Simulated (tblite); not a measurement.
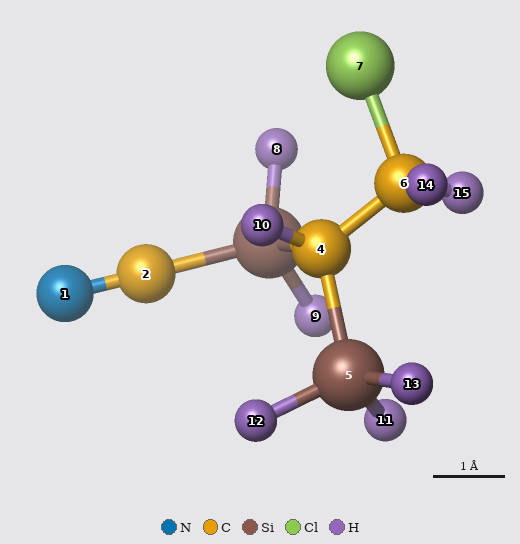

The structure as given in the input (ball-and-stick view, seen at a tilt; atoms are numbered from 1 in the order of the input). Bond lengths as drawn: C–C 1.50 Å, C–Cl 1.80 Å, C–H 1.10 to 1.14 Å, C–N 1.18 Å, C–Si 1.80 to 1.86 Å and H–Si 1.46 to 1.48 Å.

Run report: C$_{3}$H$_{8}$ClNSi$_{2}$, geometry relaxation (part 1 of 4)

- system: C$_{3}$H$_{8}$ClNSi$_{2}$
- method: GFN2-xTB geometry optimisation, gas phase (tblite 0.8.0)

It belongs to a series of runs on one base structure; here: C replaced by Si.

The input
```
{"job": {"kind": "relax", "xc": "GFN2-xTB", "basis": "xTB"}, "charge": 0, "multiplicity": 1}
N      2.982500     0.832400     1.990200
C      2.361400     0.401000     1.080400
Si     1.415700    -0.271400    -0.296400
C     -0.373700    -0.227200     0.209100
Si    -0.989100     1.501000    -0.079400
C     -1.238000    -1.290200    -0.413700
Cl    -0.523900    -2.864000     0.072400
H      1.907800    -1.608600    -0.612200
H      1.569700     0.644400    -1.443200
H     -0.365600    -0.425500     1.334700
H     -0.415800     2.025400    -1.326700
H     -0.401400     2.318400     1.006400
H     -2.461800     1.540600    -0.037900
H     -2.256500    -1.279700     0.011300
H     -1.215500    -1.288700    -1.516900
```

The first line tells a small driver script what to run in tblite; the rest is the geometry in Å.

Machine: 1 CPU thread, shared host.

Launched with:
```bash
OMP_NUM_THREADS=1 python <driver script> task.json out
```

Output
```
step      E/eV     max force
  0    -581.16450    5.785
  1    -580.49706   19.630
  2    -581.39156    1.413
  3    -581.41570    0.500
  4    -581.45135    1.010
  5    -581.46571    0.964
  6    -581.48190    0.276
  7    -581.48948    0.231
  8    -581.49976    0.609
  9    -581.50794    0.602
 10    -581.51451    0.257
 11    -581.51861    0.147
 12    -581.52181    0.303
 13    -581.52492    0.298
 14    -581.52841    0.210
 15    -581.53252    0.208
 16    -581.53696    0.330
 17    -581.54078    0.333
 18    -581.54354    0.163
 19    -581.54566    0.137
 20    -581.54799    0.255
 21    -581.55092    0.314
 22    -581.55387    0.240
 23    -581.55617    0.134
 24    -581.55789    0.158
 25    -581.55943    0.203
 26    -581.56082    0.141
 27    -581.56188    0.087
 28    -581.56269    0.101
 29    -581.56345    0.155
 30    -581.56423    0.137
 31    -581.56493    0.078
 32    -581.56554    0.060
 33    -581.56618    0.109
 34    -581.56701    0.134
 35    -581.56804    0.119
 36    -581.56914    0.118
 37    -581.57014    0.075
 38    -581.57109    0.100
 39    -581.57226    0.098
 40    -581.57374    0.138
 41    -581.57533    0.140
 42    -581.57698    0.132
 43    -581.57883    0.152
 44    -581.58099    0.186
 45    -581.58353    0.164
 46    -581.58593    0.112
 47    -581.58757    0.090
 48    -581.58860    0.083
 49    -581.58954    0.103
 50    -581.59059    0.097
 51    -581.59145    0.093
 52    -581.59211    0.127
 53    -581.59265    0.053
 54    -581.59318    0.063
 55    -581.59351    0.081
 56    -581.59433    0.108
 57    -581.59510    0.091
 58    -581.59593    0.069
 59    -581.59669    0.083
 60    -581.59766    0.141
 61    -581.59879    0.161
 62    -581.60003    0.134
 63    -581.60126    0.081
 64    -581.60236    0.081
 65    -581.60325    0.073
 66    -581.60394    0.069
 67    -581.60455    0.065
 68    -581.60514    0.060
 69    -581.60568    0.079
 70    -581.60620    0.121
 71    -581.60677    0.062
 72    -581.60734    0.110
 73    -581.60787    0.056
 74    -581.60822    0.041
 75    -581.60842    0.053
 76    -581.60857    0.057
 77    -581.60881    0.037
 78    -581.60907    0.040
 79    -581.60928    0.047
 80    -581.60940    0.030
 81    -581.60949    0.025
 82    -581.60962    0.030
 83    -581.60976    0.032
 84    -581.60988    0.026
 85    -581.60997    0.026
 86    -581.61006    0.025
 87    -581.61022    0.030
 88    -581.61044    0.043
 89    -581.61068    0.039
 90    -581.61083    0.023
 91    -581.61092    0.022
 92    -581.61102    0.027
 93    -581.61121    0.044
 94    -581.61151    0.066
 95    -581.61187    0.065
 96    -581.61217    0.045
 97    -581.61235    0.036
 98    -581.61250    0.055
 99    -581.61273    0.117
100    -581.61314    0.150
101    -581.61391    0.198
102    -581.61499    0.201
103    -581.61595    0.124
104    -581.61651    0.048
105    -581.61661    0.051
106    -581.61688    0.046
107    -581.61706    0.033
108    -581.61752    0.044
109    -581.61784    0.079
110    -581.61801    0.056
111    -581.61809    0.088
112    -581.61821    0.029
113    -581.61834    0.028
114    -581.61853    0.027
115    -581.61859    0.033
116    -581.61866    0.018
117    -581.61872    0.018
118    -581.61881    0.016
119    -581.61892    0.018
120    -581.61903    0.022
121    -581.61912    0.029
122    -581.61920    0.027
123    -581.61927    0.025
124    -581.61934    0.037
125    -581.61942    0.024
126    -581.61950    0.026
127    -581.61961    0.024
128    -581.61970    0.022
129    -581.61980    0.022
130    -581.61988    0.019
131    -581.61993    0.024
132    -581.61999    0.022
133    -581.62008    0.035
134    -581.62021    0.032
135    -581.62035    0.035
136    -581.62047    0.026
137    -581.62053    0.019
138    -581.62058    0.018
139    -581.62063    0.016
140    -581.62070    0.018
141    -581.62075    0.019
142    -581.62080    0.015
143    -581.62085    0.017
144    -581.62091    0.018
145    -581.62097    0.015
146    -581.62101    0.014
147    -581.62103    0.015
148    -581.62104    0.011
149    -581.62104    0.008
```

Trajectory as extended XYZ (Å, eV, eV/Å), 53 of the 150 frames kept, from step=0 to step=149
```
15
Properties=species:S:1:pos:R:3:forces:R:3 step=0 energy=-581.16450
N     2.9825    0.8324    1.9902   -2.1840  -1.5080  -3.1900
C     2.3614    0.4010    1.0804    3.0610   2.1210   4.4270
Si    1.4157   -0.2714   -0.2964    0.1860  -0.7810  -1.8520
C    -0.3737   -0.2272    0.2091   -0.4410  -0.7050   1.5710
Si   -0.9891    1.5010   -0.0794   -0.4470   1.4190   0.3140
C    -1.2380   -1.2902   -0.4137    0.2060  -0.3250   0.1380
Cl   -0.5239   -2.8640    0.0724   -0.2650  -0.3470  -0.1020
H     1.9078   -1.6086   -0.6122    0.1270   0.0300   0.0310
H     1.5697    0.6444   -1.4432    0.2180  -0.1490   0.0500
H    -0.3656   -0.4255    1.3347   -0.2450   0.2400  -1.1120
H    -0.4158    2.0254   -1.3267   -0.3150  -0.0330  -0.0360
H    -0.4014    2.3184    1.0064   -0.2080  -0.1040  -0.1890
H    -2.4618    1.5406   -0.0379    0.2300   0.0070  -0.0850
H    -2.2565   -1.2797    0.0113    0.3180  -0.0040  -0.4700
H    -1.2155   -1.2887   -1.5169   -0.2400   0.1400   0.5060
15
Properties=species:S:1:pos:R:3:forces:R:3 step=3 energy=-581.41570
N     2.9805    0.8317    1.9883   -0.1950  -0.1090  -0.2440
C     2.3800    0.4128    1.1041    0.3320   0.1670   0.3350
Si    1.4239   -0.2848   -0.3294    0.1540  -0.0530  -0.0800
C    -0.3815   -0.2359    0.2367    0.0400   0.1700  -0.0550
Si   -0.9988    1.5327   -0.0700   -0.0760   0.2440   0.1360
C    -1.2319   -1.2996   -0.4062    0.1650  -0.1250   0.1900
Cl   -0.5326   -2.8771    0.0689   -0.2100  -0.3680  -0.0850
H     1.9142   -1.6128   -0.6127    0.2170  -0.2260  -0.0560
H     1.5773    0.6418   -1.4453    0.2120  -0.0030  -0.1680
H    -0.3737   -0.4212    1.3146   -0.1860   0.0210   0.0230
H    -0.4264    2.0248   -1.3283   -0.2860   0.0050  -0.0480
H    -0.4068    2.3183    1.0037   -0.0650   0.1510   0.0980
H    -2.4577    1.5417   -0.0407   -0.0370   0.0640  -0.0640
H    -2.2488   -1.2808   -0.0031    0.0410  -0.0620  -0.2630
H    -1.2222   -1.2836   -1.5024   -0.1070   0.1270   0.2810
15
Properties=species:S:1:pos:R:3:forces:R:3 step=6 energy=-581.48190
N     2.9808    0.8368    1.9963    0.0720   0.0770   0.1350
C     2.3999    0.4146    1.1058   -0.0570  -0.1220  -0.2410
Si    1.4489   -0.2952   -0.3410    0.0370  -0.0350   0.0600
C    -0.3722   -0.2212    0.2375    0.0930  -0.1460   0.0460
Si   -1.0092    1.5623   -0.0528    0.0390  -0.1790   0.0190
C    -1.2119   -1.3123   -0.3826   -0.0850   0.0960  -0.1110
Cl   -0.5657   -2.9297    0.0555   -0.1140   0.0280  -0.0560
H     1.9463   -1.6403   -0.6196    0.0580   0.0880   0.0230
H     1.6121    0.6366   -1.4680    0.1450  -0.1470   0.0240
H    -0.3991   -0.4128    1.3146    0.0560   0.1220   0.0680
H    -0.4734    2.0270   -1.3359   -0.1920   0.0480  -0.0270
H    -0.4168    2.3458    1.0222   -0.0720   0.1300   0.0590
H    -2.4668    1.5531   -0.0500   -0.0790   0.0660   0.0070
H    -2.2441   -1.2907   -0.0361   -0.0430  -0.0160   0.1550
H    -1.2332   -1.2661   -1.4677    0.1420  -0.0090  -0.1590
15
Properties=species:S:1:pos:R:3:forces:R:3 step=9 energy=-581.50794
N     2.9786    0.8409    1.9993   -0.2480  -0.1890  -0.4290
C     2.4163    0.4085    1.0946    0.3150   0.2070   0.4690
Si    1.4651   -0.3058   -0.3398   -0.0690  -0.0280  -0.0470
C    -0.3569   -0.2314    0.2432   -0.0990   0.0370   0.0080
Si   -1.0106    1.5545   -0.0406   -0.0500   0.0540   0.0450
C    -1.2130   -1.3076   -0.3852   -0.0250  -0.0500  -0.0250
Cl   -0.5998   -2.9510    0.0394   -0.0500   0.1260  -0.0640
H     1.9721   -1.6434   -0.6195    0.0460  -0.0090   0.0300
H     1.6515    0.6117   -1.4762    0.0740  -0.1220   0.0440
H    -0.4024   -0.3927    1.3250    0.1250  -0.0280   0.0270
H    -0.5263    2.0344   -1.3423   -0.1050  -0.0070   0.0500
H    -0.4347    2.3761    1.0367   -0.1510  -0.0910  -0.1640
H    -2.4794    1.5679   -0.0527    0.1130  -0.0100   0.0690
H    -2.2463   -1.2961   -0.0317    0.0600   0.1010   0.0460
H    -1.2185   -1.2579   -1.4723    0.0640   0.0090  -0.0590
15
Properties=species:S:1:pos:R:3:forces:R:3 step=11 energy=-581.51861
N     2.9774    0.8417    1.9963    0.0880   0.0570   0.0840
C     2.4260    0.4062    1.0931   -0.0670  -0.0530  -0.0660
Si    1.4679   -0.3118   -0.3383   -0.0400  -0.0200   0.0440
C    -0.3553   -0.2353    0.2464   -0.0500   0.1050  -0.0200
Si   -1.0137    1.5504   -0.0342   -0.0630   0.0460  -0.0500
C    -1.2160   -1.3061   -0.3903    0.0490   0.0150   0.0310
Cl   -0.6175   -2.9504    0.0283    0.0170   0.0270  -0.0320
H     1.9858   -1.6436   -0.6168    0.0320  -0.0650   0.0380
H     1.6738    0.5918   -1.4763    0.0410  -0.0470  -0.0170
H    -0.3940   -0.3852    1.3316    0.0850  -0.1000  -0.0400
H    -0.5567    2.0376   -1.3417   -0.0450  -0.0210   0.0330
H    -0.4523    2.3844    1.0332   -0.0850  -0.0620  -0.0890
H    -2.4788    1.5738   -0.0485    0.0350  -0.0460   0.0900
H    -2.2447   -1.2913   -0.0242    0.0350   0.1240  -0.0710
H    -1.2064   -1.2542   -1.4803   -0.0310   0.0390   0.0650
15
Properties=species:S:1:pos:R:3:forces:R:3 step=14 energy=-581.52841
N     2.9819    0.8457    1.9948    0.0840   0.0440   0.0640
C     2.4326    0.4019    1.0941   -0.1000  -0.0510  -0.0690
Si    1.4677   -0.3211   -0.3330    0.0880  -0.0190   0.0060
C    -0.3567   -0.2267    0.2472    0.1330  -0.0560  -0.0030
Si   -1.0249    1.5510   -0.0354   -0.0100  -0.0790  -0.0390
C    -1.2123   -1.3001   -0.3904   -0.0030   0.0960  -0.0070
Cl   -0.6304   -2.9482    0.0143    0.0520  -0.0020   0.0190
H     2.0018   -1.6524   -0.6079   -0.0360  -0.0080   0.0730
H     1.7000    0.5668   -1.4791   -0.0010  -0.0290  -0.0070
H    -0.3760   -0.3919    1.3310    0.0040  -0.0350  -0.0360
H    -0.5898    2.0384   -1.3404    0.0270   0.0140  -0.1110
H    -0.4784    2.3866    1.0215    0.0330   0.0700   0.0810
H    -2.4794    1.5719   -0.0315   -0.1840  -0.0660   0.0770
H    -2.2398   -1.2697   -0.0286   -0.0490   0.0670  -0.0450
H    -1.2008   -1.2443   -1.4785   -0.0380   0.0560  -0.0030
15
Properties=species:S:1:pos:R:3:forces:R:3 step=17 energy=-581.54078
N     2.9946    0.8524    1.9902   -0.1100  -0.1100  -0.2110
C     2.4349    0.3948    1.0992    0.1540   0.1460   0.2570
Si    1.4817   -0.3373   -0.3261    0.0990   0.0130  -0.0800
C    -0.3390   -0.2215    0.2464    0.0360  -0.0530  -0.0210
Si   -1.0446    1.5431   -0.0416   -0.0130   0.0470   0.0840
C    -1.2075   -1.2787   -0.3921   -0.0420  -0.0450  -0.0660
Cl   -0.6409   -2.9418   -0.0029   -0.0270   0.0930   0.0200
H     2.0189   -1.6691   -0.5815   -0.0380  -0.0580   0.0760
H     1.7370    0.5258   -1.4846   -0.0230   0.0100  -0.0200
H    -0.3486   -0.4083    1.3252   -0.0450   0.0580   0.0370
H    -0.6335    2.0402   -1.3555   -0.0020  -0.0450  -0.0330
H    -0.5120    2.3981    1.0142    0.0320   0.0150   0.0030
H    -2.5070    1.5555    0.0074   -0.0200  -0.1040   0.0270
H    -2.2392   -1.2259   -0.0428   -0.0040  -0.0220   0.0340
H    -1.1993   -1.2193   -1.4775    0.0030   0.0560  -0.1070
15
Properties=species:S:1:pos:R:3:forces:R:3 step=20 energy=-581.54799
N     3.0042    0.8544    1.9872    0.1230   0.0970   0.2010
C     2.4371    0.3965    1.1064   -0.0730  -0.0730  -0.2060
Si    1.4990   -0.3431   -0.3280   -0.0600   0.0030   0.0480
C    -0.3267   -0.2231    0.2428   -0.0670   0.0900  -0.0240
Si   -1.0548    1.5417   -0.0376    0.0200  -0.0080   0.0000
C    -1.2090   -1.2696   -0.4022    0.0320   0.0510  -0.0270
Cl   -0.6475   -2.9270   -0.0080   -0.0370  -0.0040  -0.0100
H     2.0209   -1.6852   -0.5573   -0.0110  -0.0500   0.0580
H     1.7507    0.5091   -1.4913    0.0010   0.0330  -0.0530
H    -0.3406   -0.4098    1.3242   -0.0330   0.0410  -0.0510
H    -0.6536    2.0337   -1.3649   -0.0540  -0.0780   0.0950
H    -0.5224    2.4058    1.0119    0.0250   0.0050  -0.0160
H    -2.5228    1.5316    0.0309    0.1020  -0.0900   0.0070
H    -2.2395   -1.2069   -0.0462    0.0430  -0.0340  -0.0140
H    -1.1995   -1.2000   -1.4898   -0.0100   0.0170  -0.0080
15
Properties=species:S:1:pos:R:3:forces:R:3 step=23 energy=-581.55617
N     3.0195    0.8601    1.9895   -0.0170  -0.0080  -0.0070
C     2.4489    0.4005    1.1091    0.0190  -0.0030  -0.0840
Si    1.5134   -0.3515   -0.3267   -0.0610   0.0130   0.0410
C    -0.3192   -0.2121    0.2345    0.0410   0.0060  -0.0060
Si   -1.0655    1.5408   -0.0281    0.0440  -0.0380   0.0030
C    -1.2061   -1.2505   -0.4190    0.0240   0.0630   0.0310
Cl   -0.6660   -2.9100   -0.0192    0.0120  -0.0610  -0.0520
H     2.0230   -1.7136   -0.5144   -0.0560   0.1100   0.0510
H     1.7725    0.4877   -1.5074   -0.0140  -0.0640   0.0650
H    -0.3364   -0.4031    1.3154   -0.0280   0.0080  -0.0560
H    -0.6946    2.0128   -1.3637   -0.0230  -0.0020  -0.0110
H    -0.5342    2.4191    1.0060    0.0410   0.0330   0.0140
H    -2.5272    1.4852    0.0637    0.0230  -0.0460   0.0150
H    -2.2325   -1.1870   -0.0541   -0.0070   0.0110  -0.0550
H    -1.2001   -1.1705   -1.5075    0.0020  -0.0250   0.0520
15
Properties=species:S:1:pos:R:3:forces:R:3 step=26 energy=-581.56082
N     3.0251    0.8617    1.9876   -0.0610  -0.0510  -0.1140
C     2.4598    0.4034    1.1017    0.0730   0.0760   0.0930
Si    1.5144   -0.3542   -0.3202    0.0270   0.0310  -0.0120
C    -0.3116   -0.2049    0.2293   -0.0260  -0.0440   0.0280
Si   -1.0669    1.5375   -0.0220    0.0010   0.0670   0.0160
C    -1.2018   -1.2346   -0.4252   -0.0210  -0.1050  -0.0050
Cl   -0.6759   -2.9066   -0.0344    0.0100   0.0090  -0.0520
H     2.0179   -1.7164   -0.4826   -0.0290   0.0160   0.0270
H     1.7847    0.4652   -1.5081   -0.0140  -0.0260   0.0150
H    -0.3359   -0.3991    1.3057   -0.0090  -0.0140   0.0750
H    -0.7234    2.0013   -1.3648   -0.0020   0.0300  -0.0530
H    -0.5373    2.4304    1.0025    0.0340   0.0070  -0.0100
H    -2.5256    1.4526    0.0858    0.0080  -0.0190   0.0230
H    -2.2292   -1.1720   -0.0654   -0.0190   0.0290  -0.0130
H    -1.1988   -1.1564   -1.5118    0.0290  -0.0060  -0.0180
15
Properties=species:S:1:pos:R:3:forces:R:3 step=29 energy=-581.56345
N     3.0291    0.8624    1.9845    0.0910   0.0720   0.1030
C     2.4675    0.4095    1.0964   -0.0660  -0.0200  -0.0710
Si    1.5160   -0.3521   -0.3159   -0.0390  -0.0100   0.0220
C    -0.3107   -0.2054    0.2302   -0.0390   0.0060   0.0400
Si   -1.0664    1.5411   -0.0180    0.0040  -0.0220  -0.0370
C    -1.2014   -1.2344   -0.4303   -0.0030   0.0290  -0.0100
Cl   -0.6799   -2.9047   -0.0499    0.0070  -0.0360  -0.0240
H     2.0100   -1.7165   -0.4590    0.0050  -0.0460   0.0100
H     1.7891    0.4502   -1.5084   -0.0030   0.0280  -0.0580
H    -0.3378   -0.3981    1.3080   -0.0080  -0.0280   0.0330
H    -0.7404    1.9976   -1.3708   -0.0100   0.0230   0.0060
H    -0.5325    2.4387    0.9998    0.0300   0.0050  -0.0180
H    -2.5230    1.4295    0.1024    0.0120   0.0200   0.0250
H    -2.2298   -1.1608   -0.0742   -0.0080  -0.0180  -0.0130
H    -1.1943   -1.1490   -1.5168    0.0250  -0.0020  -0.0090
```

Time and hardware: the GFN2-xTB geometry optimisation behind this (15 atoms in its input) needed 2.1 s on one thread of Arm Neoverse N1, with a peak memory of 0.18 GiB. The machine was shared, so the time is rough.
